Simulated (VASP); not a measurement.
# PbS in VASP: how settings move the PBE single point

The PBE single point of rocksalt PbS, under +1.0 % biaxial strain in x and y, free along z is repeated with altered inputs. Which of them can be trusted?

Code: VASP 6.6.1. PAW datasets, plane waves. The values are computed, spin-unpolarised (in the reference), and not measurements.

### Step 1. The cell

The cell comes from an earlier relaxation with r2SCAN in another program, then strained, with the atoms relaxed again. Some of the altered inputs switch spin polarisation on.

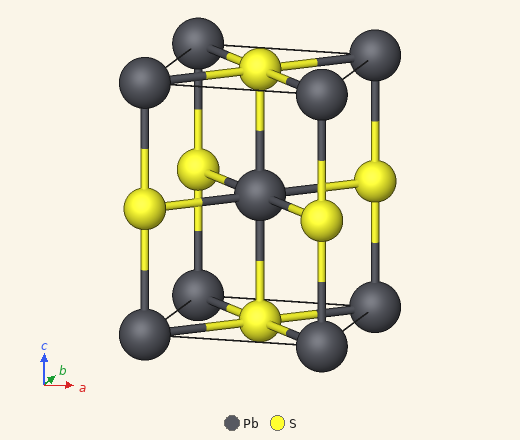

The structure, slightly off an axis: lead dark grey, sulfur yellow. The conventional cell is drawn.

Coordinates:

```cif
data_structure
_symmetry_space_group_name_H-M 'P 1'
_symmetry_Int_Tables_number 1
_cell_length_a 4.2403
_cell_length_b 4.2403
_cell_length_c 4.2668
_cell_angle_alpha 59.793
_cell_angle_beta 59.793
_cell_angle_gamma 60.414
_cell_volume 54.24
loop_
_atom_site_label
_atom_site_type_symbol
_atom_site_fract_x
_atom_site_fract_y
_atom_site_fract_z
_atom_site_occupancy
Pb1 Pb 0.00000 0.00000 0.00000 1
S1 S 0.50000 0.50000 0.50000 1
```

### Step 2. Baseline

Input file INCAR:

```
ENCUT = 520.000000
SIGMA = 0.020000
EDIFF = 1.00e-07
GGA = PE
PREC = Accurate
IBRION = -1
ISIF = 2
ISMEAR = -1
NBANDS = 17
NELM = 120
NSW = 0
LASPH = .TRUE.
LCHARG = .TRUE.
LELF = .TRUE.
LWAVE = .FALSE.
LREAL = .FALSE.
```

Input file KPOINTS:

```
KPOINTS created by Atomic Simulation Environment
0
Gamma
8 8 8
0 0 0
```

Input file POSCAR:

```
Pb S
 1.0000000000000000
     0.0000000000000000    3.0171050030000002    2.9795134130999998
     3.0171050030000002    0.0000000000000000    2.9795134130999998
     3.0171050030000002    3.0171050030000002    0.0000000000000000
 Pb  S
   1   1
Cartesian
  0.0000000000000000  0.0000000000000000  0.0000000000000000
  3.0171050030000002  3.0171050030000002  2.9795134130999994
```

A file KPOINTS_OPT adds named points for the levels; it doesn't enter the self-consistent loop.

Potentials: the recommended PBE PAW datasets, 20 valence electrons.

Run with:

```
> mpirun -np 1 vasp_std
```

The closing lines of the self-consistent loop in OSZICAR:

```text
DAV:  11    -0.876795882348E+01   -0.46001E-05   -0.63530E-05  2833   0.856E-02    0.155E-02
DAV:  12    -0.876795987043E+01   -0.10469E-05   -0.43267E-06  2607   0.209E-02    0.396E-03
DAV:  13    -0.876795985421E+01    0.16219E-07   -0.21752E-07  2689   0.476E-03
   1 F= -.87679599E+01 E0= -.87679598E+01  d E =-.347717E-07
```

Run time: 40 s. Hardware: 1 MPI rank of Intel Xeon Platinum 8488C, shared host; peak memory 0.22 GiB.

It gives: energy (σ→0) -8.7680 eV, pressure -0.06 GPa, gap on the mesh 0.50 eV.

### Step 3. Variant 1

Input file INCAR:

```
ENCUT = 520.000000
GGA = PE
PREC = Accurate
IBRION = -1
ISIF = 2
NBANDS = 17
NSW = 0
LASPH = .TRUE.
LCHARG = .FALSE.
LWAVE = .FALSE.
LREAL = .FALSE.
ISMEAR = -4
SIGMA = 0.1
EDIFF = 1e-09
NELM = 71
```

KPOINTS is that of step 2.

POSCAR is that of step 2.

Run with:

```
> mpirun -np 1 vasp_std
```

Printed to the terminal (iteration lines stand in OSZICAR):

```text
POSCAR found type information on POSCAR PbS
 POSCAR found :  2 types and       2 ions
 LDA part: xc-table for (Slater+PW92), standard interpolation
 POSCAR, INCAR and KPOINTS ok, starting setup
 FFT: planning ... GRIDC
 FFT: planning ... GRID_SOFT
 FFT: planning ... GRID
 WAVECAR not read
 entering main loop
```

OSZICAR:

```text
N       E                     dE             d eps       ncg     rms          rms(c)
DAV:   1     0.155729116017E+03    0.15573E+03   -0.95733E+03  2006   0.122E+03
DAV:   2     0.290631350751E+01   -0.15282E+03   -0.14776E+03  2176   0.314E+02
DAV:   3    -0.897344170426E+01   -0.11880E+02   -0.11783E+02  2574   0.914E+01
DAV:   4    -0.927507753529E+01   -0.30164E+00   -0.30115E+00  2520   0.158E+01
DAV:   5    -0.928614404490E+01   -0.11067E-01   -0.11065E-01  2972   0.304E+00    0.437E+00
DAV:   6    -0.876270572110E+01    0.52344E+00   -0.15275E+00  3119   0.802E+00    0.306E+00
DAV:   7    -0.876452984509E+01   -0.18241E-02   -0.14882E-01  2405   0.189E+00    0.181E+00
DAV:   8    -0.876842775254E+01   -0.38979E-02   -0.18415E-02  2424   0.141E+00    0.347E-01
DAV:   9    -0.876772682081E+01    0.70093E-03   -0.42043E-03  3194   0.536E-01    0.932E-02
DAV:  10    -0.876795422092E+01   -0.22740E-03   -0.43133E-04  2340   0.117E-01    0.714E-02
DAV:  11    -0.876795882055E+01   -0.45996E-05   -0.63531E-05  2833   0.856E-02    0.155E-02
DAV:  12    -0.876795986772E+01   -0.10472E-05   -0.43267E-06  2607   0.209E-02    0.396E-03
DAV:  13    -0.876795985222E+01    0.15501E-07   -0.21895E-07  2817   0.476E-03    0.711E-04
DAV:  14    -0.876795988486E+01   -0.32646E-07   -0.13218E-07  2384   0.190E-03    0.417E-04
DAV:  15    -0.876795990323E+01   -0.18371E-07   -0.52106E-09  2833   0.874E-04    0.317E-04
DAV:  16    -0.876795991898E+01   -0.15748E-07   -0.50693E-10  1778   0.140E-04    0.403E-05
DAV:  17    -0.876795991962E+01   -0.63937E-09   -0.29872E-11  1495   0.694E-05
   1 F= -.87679599E+01 E0= -.87679599E+01  d E =0.000000E+00
```

OUTCAR, selected sections:

```text
k-points           NKPTS =     59   k-points in BZ     NKDIM =     59   number of bands    NBANDS=     17

   NELECT =      20.0000    total number of electrons

   dimension x,y,z NGX =    32 NGY =   32 NGZ =   32
   dimension x,y,z NGXF=    64 NGYF=   64 NGZF=   64

  energy-cutoff  :      520.00
  volume of cell :       54.24
      direct lattice vectors                 reciprocal lattice vectors
     0.000000000  3.017105003  2.979513413    -0.165721776  0.165721776  0.167812636
     3.017105003  0.000000000  2.979513413     0.165721776 -0.165721776  0.167812636
     3.017105003  3.017105003  0.000000000     0.165721776  0.165721776 -0.167812636

 k-points in reciprocal lattice and weights: KPOINTS created by Atomic Simulation Env
   0.00000000  0.00000000  0.00000000       0.002
   0.12500000 -0.00000000  0.00000000       0.016
   0.25000000 -0.00000000  0.00000000       0.016
   0.37500000 -0.00000000  0.00000000       0.016
   0.50000000 -0.00000000  0.00000000       0.008
   0.12500000  0.12500000  0.00000000       0.004
   0.25000000  0.12500000  0.00000000       0.016
   0.37500000  0.12500000  0.00000000       0.016
[... 51 more k-points ...]

 E-fermi :   5.3635

 k-point     1 :       0.0000    0.0000    0.0000
  band No.  band energies     occupation
      1     -11.4495      2.00000
      2     -11.4454      2.00000
      3     -11.4454      2.00000
      4     -11.4342      2.00000
      5     -11.4250      2.00000
      6      -7.9349      2.00000
      7      -0.7858      2.00000
      8       3.2693      2.00000
      9       3.3699      2.00000
     10       3.3699      2.00000
     11      10.3255      0.00000
     12      10.3255      0.00000
     13      10.6012      0.00000
     14      12.1228      0.00000
     15      12.1228      0.00000
     16      12.1981      0.00000
     17      14.0882      0.00000

 k-point     2 :       0.1250   -0.0000    0.0000
  band No.  band energies     occupation
      1     -11.4477      2.00000
      2     -11.4433      2.00000
      3     -11.4433      2.00000
      4     -11.4339      2.00000
      5     -11.4265      2.00000
      6      -7.8100      2.00000
      7      -1.1796      2.00000
      8       3.3434      2.00000
      9       3.4030      2.00000
     10       3.6286      2.00000
     11       9.2445      0.00000
     12       9.6213      0.00000
     13       9.8044      0.00000
     14      12.0714      0.00000
     15      12.4832      0.00000
     16      12.5199      0.00000
     17      15.1514      0.00000

[... the tables of k-points 3 to 59 left out ...]

  Total       -0.1747084     -0.1747084      0.2958945      0.0000000      0.0000000     -0.0000000
  in kB       -5.1602202     -5.1602202      8.7395938      0.0000000      0.0000000     -0.0000000
  external PRESSURE =      -0.5269489 kB  Pullay stress =       0.0000000 kB

 POSITION                                       TOTAL-FORCE (eV/Angst)
 -----------------------------------------------------------------------------------
      0.00000      0.00000      0.00000         0.000000      0.000000      0.000000
      3.01711      3.01711      2.97951        -0.000000     -0.000000     -0.000000
 -----------------------------------------------------------------------------------
    total drift:                                0.000000     -0.000000     -0.000000

  FREE ENERGIE OF THE ION-ELECTRON SYSTEM (eV)
  ---------------------------------------------------
  free  energy   TOTEN  =        -8.7679599196 eV

  energy  without entropy=       -8.7679599196  energy(sigma->0) =       -8.76795992
```

Wall time 45 s (1 MPI rank of Intel Xeon Platinum 8488C, shared host); peak memory 0.19 GiB.

Changed: ISMEAR = -4, SIGMA = 0.1, EDIFF = 1e-09, NELM = 71. VASP runs to the end. Against the reference the energy moves by less than 0.1 meV/atom.

### Step 4. Variant 2

Edit INCAR of step 2 so:

```diff
@@ -11,6 +11,5 @@
 NSW = 0
-LASPH = .TRUE.
-LCHARG = .TRUE.
-LELF = .TRUE.
+LCHARG = .FALSE.
 LWAVE = .FALSE.
 LREAL = .FALSE.
+LASPH = .FALSE.
```

KPOINTS is that of step 2.

POSCAR is that of step 2.

Run with:

```
> mpirun -np 1 vasp_std
```

Printed to the terminal (iteration lines stand in OSZICAR):

```text
POSCAR found type information on POSCAR PbS
 POSCAR found :  2 types and       2 ions
 LDA part: xc-table for (Slater+PW92), standard interpolation
 POSCAR, INCAR and KPOINTS ok, starting setup
 FFT: planning ... GRIDC
 FFT: planning ... GRID_SOFT
 FFT: planning ... GRID
 WAVECAR not read
 entering main loop
```

OSZICAR:

```text
N       E                     dE             d eps       ncg     rms          rms(c)
DAV:   1     0.155610446064E+03    0.15561E+03   -0.95733E+03  2006   0.122E+03
DAV:   2     0.290631350647E+01   -0.15270E+03   -0.14738E+03  2176   0.314E+02
DAV:   3    -0.897344170426E+01   -0.11880E+02   -0.11783E+02  2574   0.914E+01
DAV:   4    -0.927507753539E+01   -0.30164E+00   -0.30115E+00  2520   0.158E+01
DAV:   5    -0.928614404488E+01   -0.11067E-01   -0.11065E-01  2972   0.304E+00    0.437E+00
DAV:   6    -0.876269414113E+01    0.52345E+00   -0.15275E+00  3119   0.802E+00    0.306E+00
DAV:   7    -0.876451693422E+01   -0.18228E-02   -0.14881E-01  2405   0.189E+00    0.181E+00
DAV:   8    -0.876841448759E+01   -0.38976E-02   -0.18411E-02  2424   0.141E+00    0.347E-01
DAV:   9    -0.876771392247E+01    0.70057E-03   -0.42041E-03  3194   0.536E-01    0.932E-02
DAV:  10    -0.876794127765E+01   -0.22736E-03   -0.43146E-04  2340   0.117E-01    0.714E-02
DAV:  11    -0.876794585881E+01   -0.45812E-05   -0.63597E-05  2833   0.857E-02    0.155E-02
DAV:  12    -0.876794690755E+01   -0.10487E-05   -0.43265E-06  2607   0.209E-02    0.396E-03
DAV:  13    -0.876794689144E+01    0.16104E-07   -0.21688E-07  2689   0.476E-03
   1 F= -.87679469E+01 E0= -.87679469E+01  d E =-.347727E-07
```

OUTCAR, selected sections:

```text
k-points           NKPTS =     59   k-points in BZ     NKDIM =     59   number of bands    NBANDS=     17

   NELECT =      20.0000    total number of electrons

   dimension x,y,z NGX =    32 NGY =   32 NGZ =   32
   dimension x,y,z NGXF=    64 NGYF=   64 NGZF=   64

  energy-cutoff  :      520.00
  volume of cell :       54.24
      direct lattice vectors                 reciprocal lattice vectors
     0.000000000  3.017105003  2.979513413    -0.165721776  0.165721776  0.167812636
     3.017105003  0.000000000  2.979513413     0.165721776 -0.165721776  0.167812636
     3.017105003  3.017105003  0.000000000     0.165721776  0.165721776 -0.167812636

 k-points in reciprocal lattice and weights: KPOINTS created by Atomic Simulation Env
   0.00000000  0.00000000  0.00000000       0.002
   0.12500000 -0.00000000  0.00000000       0.016
   0.25000000 -0.00000000  0.00000000       0.016
   0.37500000 -0.00000000  0.00000000       0.016
   0.50000000 -0.00000000  0.00000000       0.008
   0.12500000  0.12500000  0.00000000       0.004
   0.25000000  0.12500000  0.00000000       0.016
   0.37500000  0.12500000  0.00000000       0.016
[... 51 more k-points ...]

 E-fermi :   5.5310

 k-point     1 :       0.0000    0.0000    0.0000
  band No.  band energies     occupation
      1     -11.4500      2.00000
      2     -11.4458      2.00000
      3     -11.4458      2.00000
      4     -11.4338      2.00000
      5     -11.4245      2.00000
      6      -7.9349      2.00000
      7      -0.7859      2.00000
      8       3.2694      2.00000
      9       3.3698      2.00000
     10       3.3698      2.00000
     11      10.3255      0.00000
     12      10.3255      0.00000
     13      10.6012      0.00000
     14      12.1227      0.00000
     15      12.1227      0.00000
     16      12.1980      0.00000
     17      14.0894      0.00000

 k-point     2 :       0.1250   -0.0000    0.0000
  band No.  band energies     occupation
      1     -11.4481      2.00000
      2     -11.4437      2.00000
      3     -11.4436      2.00000
      4     -11.4337      2.00000
      5     -11.4261      2.00000
      6      -7.8101      2.00000
      7      -1.1797      2.00000
      8       3.3434      2.00000
      9       3.4030      2.00000
     10       3.6285      2.00000
     11       9.2444      0.00000
     12       9.6212      0.00000
     13       9.8044      0.00000
     14      12.0711      0.00000
     15      12.4832      0.00000
     16      12.5198      0.00000
     17      15.1606      0.00000

[... the tables of k-points 3 to 59 left out ...]

  Total       -0.1755536     -0.1755536      0.2950473      0.0000000     -0.0000000      0.0000000
  in kB       -5.1851839     -5.1851839      8.7145701      0.0000000     -0.0000000      0.0000000
  external PRESSURE =      -0.5519325 kB  Pullay stress =       0.0000000 kB

 POSITION                                       TOTAL-FORCE (eV/Angst)
 -----------------------------------------------------------------------------------
      0.00000      0.00000      0.00000         0.000000     -0.000000      0.000000
      3.01711      3.01711      2.97951        -0.000000      0.000000      0.000000
 -----------------------------------------------------------------------------------
    total drift:                                0.000000     -0.000000     -0.000000

  FREE ENERGIE OF THE ION-ELECTRON SYSTEM (eV)
  ---------------------------------------------------
  free  energy   TOTEN  =        -8.7679468914 eV

  energy  without entropy=       -8.7679468567  energy(sigma->0) =       -8.76794687
```

Run time: 29 s. Hardware: 1 MPI rank of Intel Xeon Platinum 8488C, shared host; peak memory 0.19 GiB.

Changed: LASPH = .FALSE.. The run ends normally. Against the reference the energy moves by less than 0.1 meV/atom.

### Step 5. Variant 3

Input file INCAR:

```
ENCUT = 520.000000
SIGMA = 0.020000
PREC = Accurate
IBRION = -1
ISIF = 2
ISMEAR = -1
NBANDS = 17
NELM = 120
NSW = 0
LASPH = .TRUE.
LCHARG = .FALSE.
LWAVE = .FALSE.
LREAL = .FALSE.
GGA = PE
ISPIN = 2
MAGMOM = 3 3
EDIFF = 0.001
```

KPOINTS is that of step 2.

POSCAR is that of step 2.

Run with:

```
> mpirun -np 1 vasp_std
```

Standard output, without the iteration lines:

```text
POSCAR found type information on POSCAR PbS
 POSCAR found :  2 types and       2 ions
 LDA part: xc-table for (Slater+PW92), standard interpolation
 POSCAR, INCAR and KPOINTS ok, starting setup
 FFT: planning ... GRIDC
 FFT: planning ... GRID_SOFT
 FFT: planning ... GRID
 WAVECAR not read
 entering main loop
```

OSZICAR:

```text
N       E                     dE             d eps       ncg     rms          rms(c)
DAV:   1     0.160410559587E+03    0.16041E+03   -0.96047E+03  4028   0.124E+03
DAV:   2     0.601657300850E+01   -0.15439E+03   -0.14909E+03  4304   0.316E+02
DAV:   3    -0.580035340869E+01   -0.11817E+02   -0.11666E+02  5189   0.913E+01
DAV:   4    -0.610103023545E+01   -0.30068E+00   -0.30024E+00  5040   0.159E+01
DAV:   5    -0.611225005781E+01   -0.11220E-01   -0.11219E-01  5978   0.303E+00    0.157E+01
DAV:   6    -0.864823745379E+01   -0.25360E+01   -0.21931E+00  5690   0.878E+00    0.568E+00
DAV:   7    -0.876874854510E+01   -0.12051E+00   -0.27172E-01  4506   0.337E+00    0.244E+00
DAV:   8    -0.876806727084E+01    0.68127E-03   -0.20976E-02  5039   0.100E+00    0.125E+00
DAV:   9    -0.876868436031E+01   -0.61709E-03   -0.43098E-03  5125   0.585E-01
   1 F= -.87686844E+01 E0= -.87686843E+01  d E =-.516310E-07  mag=    -0.0104
```

Parts of OUTCAR:

```text
k-points           NKPTS =     59   k-points in BZ     NKDIM =     59   number of bands    NBANDS=     17

   NELECT =      20.0000    total number of electrons

   dimension x,y,z NGX =    32 NGY =   32 NGZ =   32
   dimension x,y,z NGXF=    64 NGYF=   64 NGZF=   64

  energy-cutoff  :      520.00
  volume of cell :       54.24
      direct lattice vectors                 reciprocal lattice vectors
     0.000000000  3.017105003  2.979513413    -0.165721776  0.165721776  0.167812636
     3.017105003  0.000000000  2.979513413     0.165721776 -0.165721776  0.167812636
     3.017105003  3.017105003  0.000000000     0.165721776  0.165721776 -0.167812636

 k-points in reciprocal lattice and weights: KPOINTS created by Atomic Simulation Env
   0.00000000  0.00000000  0.00000000       0.002
   0.12500000 -0.00000000  0.00000000       0.016
   0.25000000 -0.00000000  0.00000000       0.016
   0.37500000 -0.00000000  0.00000000       0.016
   0.50000000 -0.00000000  0.00000000       0.008
   0.12500000  0.12500000  0.00000000       0.004
   0.25000000  0.12500000  0.00000000       0.016
   0.37500000  0.12500000  0.00000000       0.016
[... 51 more k-points ...]

 E-fermi :   5.5178

 k-point     1 :       0.0000    0.0000    0.0000
  band No.  band energies     occupation
      1     -11.4727      1.00000
      2     -11.4690      1.00000
      3     -11.4690      1.00000
      4     -11.4598      1.00000
      5     -11.4514      1.00000
      6      -7.9528      1.00000
      7      -0.8067      1.00000
      8       3.2518      1.00000
      9       3.3526      1.00000
     10       3.3526      1.00000
     11      10.3070      0.00000
     12      10.3070      0.00000
     13      10.5820      0.00000
     14      12.1047      0.00000
     15      12.1047      0.00000
     16      12.1797      0.00000
     17      14.0150      0.00000

 k-point     2 :       0.1250   -0.0000    0.0000
  band No.  band energies     occupation
      1     -11.4709      1.00000
      2     -11.4674      1.00000
      3     -11.4670      1.00000
      4     -11.4591      1.00000
      5     -11.4527      1.00000
      6      -7.8279      1.00000
      7      -1.1997      1.00000
      8       3.3257      1.00000
      9       3.3856      1.00000
     10       3.6104      1.00000
     11       9.2210      0.00000
     12       9.6039      0.00000
     13       9.7863      0.00000
     14      12.0356      0.00000
     15      12.4655      0.00000
     16      12.5019      0.00000
     17      15.1107      0.00000

[... the tables of k-points 3 to 59 left out ...]

  Total       -0.1122345     -0.1122345      0.3399011      0.0000000      0.0000000      0.0000000
  in kB       -3.3149798     -3.3149798     10.0393803      0.0000000      0.0000000      0.0000000
  external PRESSURE =       1.1364735 kB  Pullay stress =       0.0000000 kB

 POSITION                                       TOTAL-FORCE (eV/Angst)
 -----------------------------------------------------------------------------------
      0.00000      0.00000      0.00000         0.000000      0.000000      0.000000
      3.01711      3.01711      2.97951         0.000000      0.000000     -0.000000
 -----------------------------------------------------------------------------------
    total drift:                                0.000000     -0.000000     -0.000000

  FREE ENERGIE OF THE ION-ELECTRON SYSTEM (eV)
  ---------------------------------------------------
  free  energy   TOTEN  =        -8.7686843603 eV

  energy  without entropy=       -8.7686843087  energy(sigma->0) =       -8.76868433
```

Run time: 39 s. Hardware: 1 MPI rank of Intel Xeon Platinum 8488C, shared host; peak memory 0.24 GiB.

Changed: ISPIN = 2, MAGMOM = 3 3, EDIFF = 0.001. The run ends normally. Against the reference the energy moves by -0.4 meV/atom. The run starts with moments and ends with -0.01 μB a cell: no net moment is left.

(Continued in part 2 of 2.)
